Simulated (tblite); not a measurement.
**GFN1-xTB run of CH2GaNO (SMILES N#[C][GaH][OH])**

What is the vertical singlet–triplet gap of CH2GaNO at GFN1-xTB? 

The calculation is run with tblite 0.8.0.

29 further runs of the same task are left out: 29 set aside as unsound or not needed.

**1. Starting point**

The species is CH2GaNO (6 atoms), meant as a singlet with charge 0. SMILES: `N#[C][GaH][OH]`. The shape comes from GFN2-xTB, which is rough for such elements, and wasn't checked as a minimum. This is one conformer, not always the lowest.

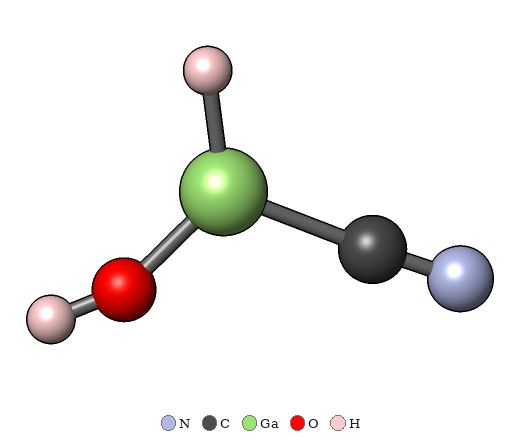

The structure, seen from a chosen angle (nitrogen light blue, carbon dark grey, gallium green, oxygen red, hydrogen pink).

**2. Energy and gradient at GFN1-xTB**

geom.xyz reads:

```xyz
6

N      1.518790    -1.865140     1.378610
C      0.999460    -1.077100     0.727680
Ga     0.178360     0.295220    -0.447630
O     -1.410450     0.651240     0.004930
H      0.970070     0.912550    -1.616000
H     -2.256220     1.083230    -0.047590
```

run.py reads:

```python
# GFN1-xTB energy and gradient
import json
import numpy as np
from tblite.interface import Calculator
from tblite.interface import symbols_to_numbers

symbols = list(map(str, np.loadtxt("geom.xyz", skiprows=2, usecols=0, dtype=str, ndmin=1)))
numbers = np.array(symbols_to_numbers(symbols))
positions = np.loadtxt("geom.xyz", skiprows=2, usecols=(1, 2, 3), ndmin=2) / 0.5291772

calculator = Calculator("GFN1-xTB", numbers, positions, charge=0, uhf=0)
calculator.set("accuracy", 0.1)
calculator.add("spin-polarization", 1.0)
result = calculator.singlepoint()

print(f"Total energy: {result.get('energy') * 627.5095:.8f} kcal/mol")
eps = np.atleast_2d(result.get("orbital-energies")) * 27.211386
occ = np.atleast_2d(result.get("orbital-occupations"))
filled = occ.sum(axis=0) if eps.shape[0] == 1 else occ[0]
homo = np.nonzero(filled > 0.5)[0].max()
print("  MO   occupation   energy/eV")
for i in range(max(0, homo - 4), min(eps.shape[1], homo + 5)):
    print(f"{i + 1:4d} {filled[i]:10.4f} {eps[0, i]:12.4f}")
mu = result.get("dipole") * 2.541746
print(f"|mu|: {np.linalg.norm(mu):.4f} D, components " + " ".join(f"{c:.4f}" for c in mu))
q = result.get("charges")
g = result.get("gradient")
print("atom     charge      dE/dx        dE/dy        dE/dz   (Eh/bohr)")
for i, s in enumerate(symbols):
    print(f"{s:<2}{i + 1:<3} {q[i]:9.4f} {g[i, 0]:12.7f} {g[i, 1]:12.7f} {g[i, 2]:12.7f}")
print(f"gradient norm {np.linalg.norm(g):.6f} Eh/bohr")
out = {k: np.asarray(result.get(k)).tolist() for k in ("energy", "gradient", "charges", "dipole", "orbital-energies", "orbital-occupations")}
out.update(symbols=symbols, positions=(positions * 0.529177210903).tolist())
json.dump(out, open("results.json", "w"))
```

Run with:

```console
$ python run.py
```

Log:

```text
------------------------------------------------------------
  cycle        total energy    energy error   density error
------------------------------------------------------------
      1     -12.17573514552  -1.2321235E+01   4.6777388E-01
      2     -12.35938733174  -1.8365219E-01   2.6806162E-01
      3     -12.37975005088  -2.0362719E-02   1.3688879E-01
      4     -12.38856798149  -8.8179306E-03   4.4865887E-02
      5     -12.38916352577  -5.9554428E-04   8.1659416E-03
      6     -12.38940862893  -2.4510316E-04   2.3840926E-03
      7     -12.38941449762  -5.8686914E-06   3.9853042E-04
      8     -12.38941499051  -4.9289180E-07   4.4849487E-05
      9     -12.38941499462  -4.1051642E-09   1.7606834E-05
     10     -12.38941499447   1.4916424E-10   1.1980495E-05
     11     -12.38941499499  -5.2041393E-10   1.7250581E-07
------------------------------------------------------------

 total:                                   0.007 sec
Total energy: -7774.47560880 kcal/mol
  MO   occupation   energy/eV
   6     1.0000     -13.9649
   7     1.0000     -13.3395
   8     1.0000     -13.2580
   9     1.0000     -13.1832
  10     1.0000     -12.1062
  11     0.0000      -6.6269
  12     0.0000      -6.1086
  13     0.0000      -5.1895
  14     0.0000      -3.6628
|mu|: 4.9350 D, components -2.2431 3.3887 -2.7999
atom     charge      dE/dx        dE/dy        dE/dz   (Eh/bohr)
N 1     -0.2731   -0.0101607    0.0140688   -0.0110948
C 2      0.1117    0.0147554   -0.0196555    0.0151428
Ga3      0.4936   -0.0311443    0.0090729    0.0064581
O 4     -0.6078    0.0216877   -0.0038354   -0.0073540
H 5     -0.0809    0.0046442    0.0013945   -0.0042333
H 6      0.3565    0.0002177   -0.0010452    0.0010813
gradient norm 0.054171 Eh/bohr
```

It took 0.18 s on 1 thread of Intel Xeon at 2.70GHz, shared host.

**3. The triplet**

input.xyz reads:

```xyz
6

N      1.518790    -1.865140     1.378610
C      0.999460    -1.077100     0.727680
Ga     0.178360     0.295220    -0.447630
O     -1.410450     0.651240     0.004930
H      0.970070     0.912550    -1.616000
H     -2.256220     1.083230    -0.047590
```

script.py reads:

```python
# GFN1-xTB energy and gradient with ASE
import json
import numpy as np
from ase.io import read
from tblite.ase import TBLite
from ase.units import Debye

atoms = read("input.xyz")
start = atoms.get_positions()

atoms.calc = TBLite(
    method="GFN1-xTB",
    multiplicity=3,
    accuracy=0.1,
    spin_polarization=1.0,
    verbosity=0,
)
print(f"Energy: {atoms.get_potential_energy():.6f} eV")
print(f"Dipole: {np.linalg.norm(atoms.get_dipole_moment()) / Debye:.4f} D")
print("Charges:", np.round(atoms.get_charges(), 4))
print("Forces (eV/angstrom):")
for a, F in zip(atoms, atoms.get_forces()):
    print(f"{a.symbol:<2} {F[0]:11.6f} {F[1]:11.6f} {F[2]:11.6f}")
json.dump(dict(energy=atoms.get_potential_energy(), forces=atoms.get_forces().tolist(), dipole=atoms.get_dipole_moment().tolist(), charges=atoms.get_charges().tolist(),
               symbols=atoms.get_chemical_symbols(), start=start.tolist(), final=atoms.positions.tolist()), open("results.json", "w"))
```

Run with:

```console
$ python script.py
```

Log:

```text
Energy: -331.985232 eV
Dipole: 5.2591 D
Charges: [-0.258   0.0763  0.4507 -0.6073 -0.0206  0.3589]
Forces (eV/angstrom):
N     3.293867   -5.095673    4.252608
C    -3.725465    5.961657   -5.050439
Ga    1.822588   -0.854953    0.027697
O    -1.194304    0.270596    0.334474
H    -0.195467   -0.269869    0.422425
H    -0.001219   -0.011758    0.013234
```

Run time: 0.96 s. Hardware: 1 thread of Intel Xeon at 2.70GHz, shared host.

**4. Results**

At GFN1-xTB:

| quantity | value |
| --- | --- |
| singlet: total energy | -12.38941 Eh |
| singlet: dipole moment | 4.93 D |
| singlet: HOMO energy | -12.11 eV |
| singlet: LUMO energy | -6.63 eV |
| singlet: HOMO–LUMO gap | 5.48 eV |
| singlet: largest force on an atom | 1.701 eV/Å |
| triplet: total energy | -12.20023 Eh |
| triplet: dipole moment | 5.26 D |
| triplet: largest force on an atom | 8.656 eV/Å |
| vertical energy of the triplet above the singlet | 5.148 eV |

What this shows: At this shape the triplet lies 5.15 eV (497 kJ/mol) above the singlet. The largest force (singlet) is 1.70 eV/Å: the shape isn't a stationary point for this species at this level. Mulliken charges (singlet) run from -0.61 on O4 to +0.49 on Ga3. Mulliken charges (triplet) run from -0.61 on O4 to +0.45 on Ga3.
